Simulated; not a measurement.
**Molecular dynamics of AlSiH₃OF₂ (part 1 of 5)**

The run: molecular dynamics of AlSiH₃OF₂. Method and program: RKS PBE0-D4/STO-3G.

It belongs to a series of runs on one base structure; here: dynamics from the last frame of an earlier run.

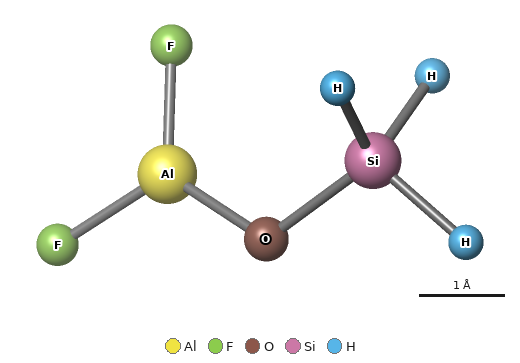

Figure 1. The structure as given in the input (ball-and-stick view, seen at a tilt). Sticks mark near contacts. Bond lengths as drawn: Al–F 1.59 to 1.66 Å, Al–O 1.74 Å, H–Si 1.51 to 1.55 Å and O–Si 1.73 Å.

Input:
```yaml
crystal:
  periodic: [false, false, false]
  atoms:
    - { symbol: Al, position_ang: [-0.068704, -0.079031, -0.160501] }
    - { symbol: F, position_ang: [-0.189129, -0.320382, 1.40334] }
    - { symbol: F, position_ang: [1.271032, 0.795244, -0.616762] }
    - { symbol: O, position_ang: [-1.230959, -0.639538, -1.335169] }
    - { symbol: Si, position_ang: [-2.688942, -1.421184, -0.81815] }
    - { symbol: H, position_ang: [-2.503553, -2.485854, 0.296289] }
    - { symbol: H, position_ang: [-3.745551, -0.508113, -0.250423] }
    - { symbol: H, position_ang: [-3.213089, -2.218527, -2.001371] }
basis:
  gaussian: { orbitals: STO-3G }
hamiltonian:
  xc: pbe0
  dispersion: d4
md:
  timestep: 0.25
  n_steps: 166
  ensemble: nve
  temperature: 1500.0
  initial_velocities: maxwell_boltzmann
  seed: 638449
```

Run as:
```bash
dft run input.yaml --threads 1 --pin off --max-ram 2048MiB --backend cpu --events-out ev --progress --plain --runs-dir out
```

The program's output:
```
Engine: dft, aarch64-unknown-linux-gnu
Functional definition: PBE0
  parameter a = 0.25
  parameter kappa = 0.804
  parameter beta = 0.06672455060314922
  exchange = (1 - a)*pbe_x(kappa = kappa, mu = beta*pi^2/3) + a*exact_x
  correlation = pbe_c(beta = beta)
492 factors; integrals over basis functions are off by at most 1.4e-5 eV
mean field evaluation 1: about -21711.4758 eV, gradient 3.6e1 eV
mean field evaluation 2: about -21709.3354 eV, gradient 4.9e1 eV
mean field evaluation 4: about -21716.4307 eV, gradient 1.8e0 eV
mean field evaluation 8: about -21716.4271 eV, gradient 3.2e-2 eV
mean field -21716.42709010 eV, -798.0639756380 hartree, gradient 7.8e-5 eV, S^2 0.000000; 0 other end points of the search recorded, 0 dependent functions left out
the calculation of the forces begins
reference -21716.42710433 eV, -798.0639761610 hartree; 28, 28 occupied and 8, 8 virtual orbitals, 492 factors
md step     0: t =     0.00 fs  T =  1500.0 K  F+E_penalty+E_count = -21716.55606045 eV  E_kin = 1.163340 eV  conserved = -21715.39272046 eV  (22 SCF iters)
these checks for a lower state are left out or cut short: starts, cluster_reference, orbital_swaps, neighbouring_geometries, increment
492 factors; integrals over basis functions are off by at most 1.4e-5 eV
mean field evaluation 16: about -21716.3934 eV, gradient 8.8e-2 eV
mean field -21716.39342398 eV, -798.0627384310 hartree, gradient 8.6e-5 eV, S^2 0.000000; 0 other end points of the search recorded, 0 dependent functions left out
the calculation of the forces begins
reference -21716.39343820 eV, -798.0627389536 hartree; 28, 28 occupied and 8, 8 virtual orbitals, 492 factors
md step     1: t =     0.25 fs  T =  1456.6 K  F+E_penalty+E_count = -21716.52233187 eV  E_kin = 1.129684 eV  conserved = -21715.39264827 eV  (24 SCF iters)
[... from here on the SCF iterations and repeated set-up lines of each step are left out, up to the last step ...]
md step     2: t =     0.50 fs  T =  1412.5 K  F+E_penalty+E_count = -21716.48804835 eV  E_kin = 1.095463 eV  conserved = -21715.39258548 eV  (24 SCF iters)
md step     3: t =     0.75 fs  T =  1368.9 K  F+E_penalty+E_count = -21716.45417143 eV  E_kin = 1.061639 eV  conserved = -21715.39253290 eV  (24 SCF iters)
md step     4: t =     1.00 fs  T =  1326.8 K  F+E_penalty+E_count = -21716.42150461 eV  E_kin = 1.029013 eV  conserved = -21715.39249129 eV  (24 SCF iters)
md step     5: t =     1.25 fs  T =  1287.1 K  F+E_penalty+E_count = -21716.39068492 eV  E_kin = 0.998225 eV  conserved = -21715.39246019 eV  (24 SCF iters)
md step     6: t =     1.50 fs  T =  1250.4 K  F+E_penalty+E_count = -21716.36218529 eV  E_kin = 0.969746 eV  conserved = -21715.39243895 eV  (27 SCF iters)
md step     7: t =     1.75 fs  T =  1217.1 K  F+E_penalty+E_count = -21716.33632237 eV  E_kin = 0.943896 eV  conserved = -21715.39242687 eV  (28 SCF iters)
md step     8: t =     2.00 fs  T =  1187.3 K  F+E_penalty+E_count = -21716.31326772 eV  E_kin = 0.920845 eV  conserved = -21715.39242285 eV  (27 SCF iters)
md step     9: t =     2.25 fs  T =  1161.3 K  F+E_penalty+E_count = -21716.29306187 eV  E_kin = 0.900636 eV  conserved = -21715.39242636 eV  (27 SCF iters)
md step    10: t =     2.50 fs  T =  1138.8 K  F+E_penalty+E_count = -21716.27562586 eV  E_kin = 0.883189 eV  conserved = -21715.39243668 eV  (26 SCF iters)
md step    11: t =     2.75 fs  T =  1119.6 K  F+E_penalty+E_count = -21716.26077127 eV  E_kin = 0.868318 eV  conserved = -21715.39245358 eV  (27 SCF iters)
md step    12: t =     3.00 fs  T =  1103.4 K  F+E_penalty+E_count = -21716.24820535 eV  E_kin = 0.855728 eV  conserved = -21715.39247715 eV  (27 SCF iters)
md step    13: t =     3.25 fs  T =  1089.6 K  F+E_penalty+E_count = -21716.23753133 eV  E_kin = 0.845024 eV  conserved = -21715.39250782 eV  (28 SCF iters)
md step    14: t =     3.50 fs  T =  1077.5 K  F+E_penalty+E_count = -21716.22824462 eV  E_kin = 0.835699 eV  conserved = -21715.39254611 eV  (27 SCF iters)
md step    15: t =     3.75 fs  T =  1066.5 K  F+E_penalty+E_count = -21716.21972775 eV  E_kin = 0.827135 eV  conserved = -21715.39259275 eV  (27 SCF iters)
md step    16: t =     4.00 fs  T =  1055.5 K  F+E_penalty+E_count = -21716.21124652 eV  E_kin = 0.818599 eV  conserved = -21715.39264733 eV  (22 SCF iters)
md step    17: t =     4.25 fs  T =  1043.4 K  F+E_penalty+E_count = -21716.20195673 eV  E_kin = 0.809247 eV  conserved = -21715.39270932 eV  (26 SCF iters)
md step    18: t =     4.50 fs  T =  1029.1 K  F+E_penalty+E_count = -21716.19092198 eV  E_kin = 0.798146 eV  conserved = -21715.39277568 eV  (27 SCF iters)
md step    19: t =     4.75 fs  T =  1011.3 K  F+E_penalty+E_count = -21716.17715667 eV  E_kin = 0.784314 eV  conserved = -21715.39284297 eV  (27 SCF iters)
md step    20: t =     5.00 fs  T =   988.7 K  F+E_penalty+E_count = -21716.15968890 eV  E_kin = 0.766784 eV  conserved = -21715.39290483 eV  (27 SCF iters)
md step    21: t =     5.25 fs  T =   960.2 K  F+E_penalty+E_count = -21716.13765289 eV  E_kin = 0.744699 eV  conserved = -21715.39295431 eV  (27 SCF iters)
md step    22: t =     5.50 fs  T =   925.0 K  F+E_penalty+E_count = -21716.11039892 eV  E_kin = 0.717416 eV  conserved = -21715.39298327 eV  (27 SCF iters)
md step    23: t =     5.75 fs  T =   882.8 K  F+E_penalty+E_count = -21716.07761498 eV  E_kin = 0.684631 eV  conserved = -21715.39298399 eV  (27 SCF iters)
md step    24: t =     6.00 fs  T =   833.6 K  F+E_penalty+E_count = -21716.03944122 eV  E_kin = 0.646491 eV  conserved = -21715.39295031 eV  (28 SCF iters)
md step    25: t =     6.25 fs  T =   778.4 K  F+E_penalty+E_count = -21715.99655774 eV  E_kin = 0.603679 eV  conserved = -21715.39287917 eV  (27 SCF iters)
md step    26: t =     6.50 fs  T =   718.8 K  F+E_penalty+E_count = -21715.95022328 eV  E_kin = 0.557451 eV  conserved = -21715.39277193 eV  (28 SCF iters)
md step    27: t =     6.75 fs  T =   657.1 K  F+E_penalty+E_count = -21715.90224622 eV  E_kin = 0.509611 eV  conserved = -21715.39263502 eV  (21 SCF iters)
md step    28: t =     7.00 fs  T =   596.2 K  F+E_penalty+E_count = -21715.85487810 eV  E_kin = 0.462398 eV  conserved = -21715.39247989 eV  (21 SCF iters)
md step    29: t =     7.25 fs  T =   539.4 K  F+E_penalty+E_count = -21715.81063163 eV  E_kin = 0.418310 eV  conserved = -21715.39232188 eV  (21 SCF iters)
md step    30: t =     7.50 fs  T =   489.8 K  F+E_penalty+E_count = -21715.77204075 eV  E_kin = 0.379863 eV  conserved = -21715.39217825 eV  (21 SCF iters)
md step    31: t =     7.75 fs  T =   450.4 K  F+E_penalty+E_count = -21715.74139295 eV  E_kin = 0.349327 eV  conserved = -21715.39206559 eV  (22 SCF iters)
md step    32: t =     8.00 fs  T =   423.5 K  F+E_penalty+E_count = -21715.72047335 eV  E_kin = 0.328476 eV  conserved = -21715.39199715 eV  (22 SCF iters)
md step    33: t =     8.25 fs  T =   410.5 K  F+E_penalty+E_count = -21715.71036068 eV  E_kin = 0.318380 eV  conserved = -21715.39198069 eV  (21 SCF iters)
md step    34: t =     8.50 fs  T =   411.7 K  F+E_penalty+E_count = -21715.71130770 eV  E_kin = 0.319290 eV  conserved = -21715.39201733 eV  (22 SCF iters)
md step    35: t =     8.75 fs  T =   426.3 K  F+E_penalty+E_count = -21715.72272377 eV  E_kin = 0.330622 eV  conserved = -21715.39210151 eV  (21 SCF iters)
md step    36: t =     9.00 fs  T =   452.6 K  F+E_penalty+E_count = -21715.74325985 eV  E_kin = 0.351037 eV  conserved = -21715.39222298 eV  (21 SCF iters)
md step    37: t =     9.25 fs  T =   488.2 K  F+E_penalty+E_count = -21715.77097396 eV  E_kin = 0.378608 eV  conserved = -21715.39236604 eV  (22 SCF iters)
md step    38: t =     9.50 fs  T =   530.0 K  F+E_penalty+E_count = -21715.80355762 eV  E_kin = 0.411042 eV  conserved = -21715.39251574 eV  (21 SCF iters)
md step    39: t =     9.75 fs  T =   575.0 K  F+E_penalty+E_count = -21715.83857522 eV  E_kin = 0.445918 eV  conserved = -21715.39265753 eV  (21 SCF iters)
md step    40: t =    10.00 fs  T =   620.1 K  F+E_penalty+E_count = -21715.87369311 eV  E_kin = 0.480914 eV  conserved = -21715.39277961 eV  (21 SCF iters)
md step    41: t =    10.25 fs  T =   662.7 K  F+E_penalty+E_count = -21715.90686834 eV  E_kin = 0.513995 eV  conserved = -21715.39287357 eV  (27 SCF iters)
md step    42: t =    10.50 fs  T =   700.8 K  F+E_penalty+E_count = -21715.93648296 eV  E_kin = 0.543548 eV  conserved = -21715.39293464 eV  (27 SCF iters)
md step    43: t =    10.75 fs  T =   733.0 K  F+E_penalty+E_count = -21715.96142000 eV  E_kin = 0.568457 eV  conserved = -21715.39296316 eV  (26 SCF iters)
md step    44: t =    11.00 fs  T =   758.3 K  F+E_penalty+E_count = -21715.98107826 eV  E_kin = 0.588117 eV  conserved = -21715.39296088 eV  (27 SCF iters)
md step    45: t =    11.25 fs  T =   776.7 K  F+E_penalty+E_count = -21715.99534561 eV  E_kin = 0.602413 eV  conserved = -21715.39293221 eV  (26 SCF iters)
md step    46: t =    11.50 fs  T =   788.7 K  F+E_penalty+E_count = -21716.00453952 eV  E_kin = 0.611653 eV  conserved = -21715.39288654 eV  (27 SCF iters)
md step    47: t =    11.75 fs  T =   794.9 K  F+E_penalty+E_count = -21716.00930771 eV  E_kin = 0.616486 eV  conserved = -21715.39282177 eV  (27 SCF iters)
md step    48: t =    12.00 fs  T =   796.6 K  F+E_penalty+E_count = -21716.01056081 eV  E_kin = 0.617812 eV  conserved = -21715.39274879 eV  (27 SCF iters)
md step    49: t =    12.25 fs  T =   795.2 K  F+E_penalty+E_count = -21716.00936210 eV  E_kin = 0.616690 eV  conserved = -21715.39267230 eV  (27 SCF iters)
md step    50: t =    12.50 fs  T =   792.0 K  F+E_penalty+E_count = -21716.00685032 eV  E_kin = 0.614253 eV  conserved = -21715.39259692 eV  (21 SCF iters)
md step    51: t =    12.75 fs  T =   788.6 K  F+E_penalty+E_count = -21716.00416659 eV  E_kin = 0.611641 eV  conserved = -21715.39252578 eV  (22 SCF iters)
md step    52: t =    13.00 fs  T =   786.4 K  F+E_penalty+E_count = -21716.00239847 eV  E_kin = 0.609936 eV  conserved = -21715.39246205 eV  (22 SCF iters)
md step    53: t =    13.25 fs  T =   786.7 K  F+E_penalty+E_count = -21716.00253523 eV  E_kin = 0.610128 eV  conserved = -21715.39240716 eV  (23 SCF iters)
md step    54: t =    13.50 fs  T =   790.5 K  F+E_penalty+E_count = -21716.00543948 eV  E_kin = 0.613077 eV  conserved = -21715.39236209 eV  (22 SCF iters)
md step    55: t =    13.75 fs  T =   798.8 K  F+E_penalty+E_count = -21716.01182864 eV  E_kin = 0.619501 eV  conserved = -21715.39232717 eV  (22 SCF iters)
md step    56: t =    14.00 fs  T =   812.3 K  F+E_penalty+E_count = -21716.02226585 eV  E_kin = 0.629963 eV  conserved = -21715.39230236 eV  (22 SCF iters)
md step    57: t =    14.25 fs  T =   831.5 K  F+E_penalty+E_count = -21716.03715703 eV  E_kin = 0.644869 eV  conserved = -21715.39228768 eV  (22 SCF iters)
md step    58: t =    14.50 fs  T =   856.8 K  F+E_penalty+E_count = -21716.05675068 eV  E_kin = 0.664468 eV  conserved = -21715.39228279 eV  (22 SCF iters)
md step    59: t =    14.75 fs  T =   888.2 K  F+E_penalty+E_count = -21716.08113926 eV  E_kin = 0.688852 eV  conserved = -21715.39228767 eV  (22 SCF iters)
md step    60: t =    15.00 fs  T =   925.7 K  F+E_penalty+E_count = -21716.11025874 eV  E_kin = 0.717956 eV  conserved = -21715.39230249 eV  (22 SCF iters)
md step    61: t =    15.25 fs  T =   969.1 K  F+E_penalty+E_count = -21716.14388522 eV  E_kin = 0.751557 eV  conserved = -21715.39232772 eV  (21 SCF iters)
md step    62: t =    15.50 fs  T =  1017.7 K  F+E_penalty+E_count = -21716.18162798 eV  E_kin = 0.789264 eV  conserved = -21715.39236405 eV  (28 SCF iters)
md step    63: t =    15.75 fs  T =  1070.8 K  F+E_penalty+E_count = -21716.22291956 eV  E_kin = 0.830507 eV  conserved = -21715.39241232 eV  (28 SCF iters)
md step    64: t =    16.00 fs  T =  1127.6 K  F+E_penalty+E_count = -21716.26700441 eV  E_kin = 0.874531 eV  conserved = -21715.39247327 eV  (28 SCF iters)
md step    65: t =    16.25 fs  T =  1186.7 K  F+E_penalty+E_count = -21716.31292956 eV  E_kin = 0.920382 eV  conserved = -21715.39254732 eV  (27 SCF iters)
md step    66: t =    16.50 fs  T =  1246.7 K  F+E_penalty+E_count = -21716.35954146 eV  E_kin = 0.966907 eV  conserved = -21715.39263415 eV  (27 SCF iters)
md step    67: t =    16.75 fs  T =  1305.8 K  F+E_penalty+E_count = -21716.40549444 eV  E_kin = 1.012762 eV  conserved = -21715.39273235 eV  (27 SCF iters)
md step    68: t =    17.00 fs  T =  1362.2 K  F+E_penalty+E_count = -21716.44927673 eV  E_kin = 1.056437 eV  conserved = -21715.39283956 eV  (27 SCF iters)
md step    69: t =    17.25 fs  T =  1413.6 K  F+E_penalty+E_count = -21716.48925571 eV  E_kin = 1.096305 eV  conserved = -21715.39295036 eV  (27 SCF iters)
md step    70: t =    17.50 fs  T =  1457.9 K  F+E_penalty+E_count = -21716.52375420 eV  E_kin = 1.130694 eV  conserved = -21715.39306016 eV  (28 SCF iters)
md step    71: t =    17.75 fs  T =  1493.1 K  F+E_penalty+E_count = -21716.55114187 eV  E_kin = 1.157983 eV  conserved = -21715.39315913 eV  (28 SCF iters)
md step    72: t =    18.00 fs  T =  1517.3 K  F+E_penalty+E_count = -21716.56996197 eV  E_kin = 1.176722 eV  conserved = -21715.39323952 eV  (24 SCF iters)
md step    73: t =    18.25 fs  T =  1528.9 K  F+E_penalty+E_count = -21716.57906169 eV  E_kin = 1.185769 eV  conserved = -21715.39329238 eV  (27 SCF iters)
md step    74: t =    18.50 fs  T =  1527.2 K  F+E_penalty+E_count = -21716.57772946 eV  E_kin = 1.184420 eV  conserved = -21715.39330954 eV  (27 SCF iters)
md step    75: t =    18.75 fs  T =  1511.9 K  F+E_penalty+E_count = -21716.56581702 eV  E_kin = 1.172532 eV  conserved = -21715.39328491 eV  (27 SCF iters)
md step    76: t =    19.00 fs  T =  1483.6 K  F+E_penalty+E_count = -21716.54382781 eV  E_kin = 1.150612 eV  conserved = -21715.39321583 eV  (27 SCF iters)
md step    77: t =    19.25 fs  T =  1443.9 K  F+E_penalty+E_count = -21716.51295212 eV  E_kin = 1.119848 eV  conserved = -21715.39310413 eV  (27 SCF iters)
md step    78: t =    19.50 fs  T =  1395.2 K  F+E_penalty+E_count = -21716.47502801 eV  E_kin = 1.082076 eV  conserved = -21715.39295225 eV  (27 SCF iters)
md step    79: t =    19.75 fs  T =  1340.5 K  F+E_penalty+E_count = -21716.43244634 eV  E_kin = 1.039665 eV  conserved = -21715.39278136 eV  (27 SCF iters)
md step    80: t =    20.00 fs  T =  1283.4 K  F+E_penalty+E_count = -21716.38793365 eV  E_kin = 0.995331 eV  conserved = -21715.39260290 eV  (27 SCF iters)
md step    81: t =    20.25 fs  T =  1227.4 K  F+E_penalty+E_count = -21716.34432083 eV  E_kin = 0.951886 eV  conserved = -21715.39243511 eV  (27 SCF iters)
md step    82: t =    20.50 fs  T =  1175.9 K  F+E_penalty+E_count = -21716.30425778 eV  E_kin = 0.911962 eV  conserved = -21715.39229597 eV  (27 SCF iters)
md step    83: t =    20.75 fs  T =  1131.7 K  F+E_penalty+E_count = -21716.26993990 eV  E_kin = 0.877740 eV  conserved = -21715.39219995 eV  (27 SCF iters)
md step    84: t =    21.00 fs  T =  1096.9 K  F+E_penalty+E_count = -21716.24288490 eV  E_kin = 0.850728 eV  conserved = -21715.39215693 eV  (27 SCF iters)
md step    85: t =    21.25 fs  T =  1072.3 K  F+E_penalty+E_count = -21716.22378909 eV  E_kin = 0.831621 eV  conserved = -21715.39216808 eV  (26 SCF iters)
md step    86: t =    21.50 fs  T =  1057.6 K  F+E_penalty+E_count = -21716.21249428 eV  E_kin = 0.820265 eV  conserved = -21715.39222940 eV  (26 SCF iters)
md step    87: t =    21.75 fs  T =  1051.8 K  F+E_penalty+E_count = -21716.20805545 eV  E_kin = 0.815725 eV  conserved = -21715.39233026 eV  (27 SCF iters)
md step    88: t =    22.00 fs  T =  1052.7 K  F+E_penalty+E_count = -21716.20890279 eV  E_kin = 0.816447 eV  conserved = -21715.39245622 eV  (26 SCF iters)
md step    89: t =    22.25 fs  T =  1057.9 K  F+E_penalty+E_count = -21716.21306339 eV  E_kin = 0.820473 eV  conserved = -21715.39259017 eV  (27 SCF iters)
md step    90: t =    22.50 fs  T =  1064.6 K  F+E_penalty+E_count = -21716.21841272 eV  E_kin = 0.825694 eV  conserved = -21715.39271833 eV  (22 SCF iters)
md step    91: t =    22.75 fs  T =  1070.3 K  F+E_penalty+E_count = -21716.22290794 eV  E_kin = 0.830080 eV  conserved = -21715.39282782 eV  (26 SCF iters)
md step    92: t =    23.00 fs  T =  1072.6 K  F+E_penalty+E_count = -21716.22478748 eV  E_kin = 0.831879 eV  conserved = -21715.39290877 eV  (26 SCF iters)
md step    93: t =    23.25 fs  T =  1069.9 K  F+E_penalty+E_count = -21716.22271512 eV  E_kin = 0.829758 eV  conserved = -21715.39295692 eV  (26 SCF iters)
md step    94: t =    23.50 fs  T =  1061.0 K  F+E_penalty+E_count = -21716.21585679 eV  E_kin = 0.822885 eV  conserved = -21715.39297142 eV  (27 SCF iters)
md step    95: t =    23.75 fs  T =  1045.6 K  F+E_penalty+E_count = -21716.20390012 eV  E_kin = 0.810946 eV  conserved = -21715.39295462 eV  (26 SCF iters)
md step    96: t =    24.00 fs  T =  1023.9 K  F+E_penalty+E_count = -21716.18702375 eV  E_kin = 0.794113 eV  conserved = -21715.39291098 eV  (26 SCF iters)
md step    97: t =    24.25 fs  T =   996.7 K  F+E_penalty+E_count = -21716.16583178 eV  E_kin = 0.772985 eV  conserved = -21715.39284716 eV  (26 SCF iters)
md step    98: t =    24.50 fs  T =   965.1 K  F+E_penalty+E_count = -21716.14126274 eV  E_kin = 0.748494 eV  conserved = -21715.39276855 eV  (27 SCF iters)
md step    99: t =    24.75 fs  T =   930.7 K  F+E_penalty+E_count = -21716.11449515 eV  E_kin = 0.721814 eV  conserved = -21715.39268144 eV  (26 SCF iters)
md step   100: t =    25.00 fs  T =   895.2 K  F+E_penalty+E_count = -21716.08685106 eV  E_kin = 0.694259 eV  conserved = -21715.39259204 eV  (26 SCF iters)
md step   101: t =    25.25 fs  T =   860.3 K  F+E_penalty+E_count = -21716.05970711 eV  E_kin = 0.667203 eV  conserved = -21715.39250433 eV  (27 SCF iters)
md step   102: t =    25.50 fs  T =   827.8 K  F+E_penalty+E_count = -21716.03442332 eV  E_kin = 0.642001 eV  conserved = -21715.39242264 eV  (27 SCF iters)
md step   103: t =    25.75 fs  T =   799.3 K  F+E_penalty+E_count = -21716.01228201 eV  E_kin = 0.619933 eV  conserved = -21715.39234935 eV  (21 SCF iters)
md step   104: t =    26.00 fs  T =   776.4 K  F+E_penalty+E_count = -21715.99444529 eV  E_kin = 0.602159 eV  conserved = -21715.39228605 eV  (21 SCF iters)
md step   105: t =    26.25 fs  T =   760.3 K  F+E_penalty+E_count = -21715.98192503 eV  E_kin = 0.589691 eV  conserved = -21715.39223378 eV  (21 SCF iters)
md step   106: t =    26.50 fs  T =   752.2 K  F+E_penalty+E_count = -21715.97556401 eV  E_kin = 0.583371 eV  conserved = -21715.39219311 eV  (21 SCF iters)
md step   107: t =    26.75 fs  T =   752.8 K  F+E_penalty+E_count = -21715.97602498 eV  E_kin = 0.583861 eV  conserved = -21715.39216407 eV  (21 SCF iters)
```

The PBE0-D4/STO-3G dynamics run behind this (8 atoms in its input) took 4.3 min on one thread of Arm Neoverse V2, with a peak memory of 0.098 GiB. The host was shared, and the program was a development build.
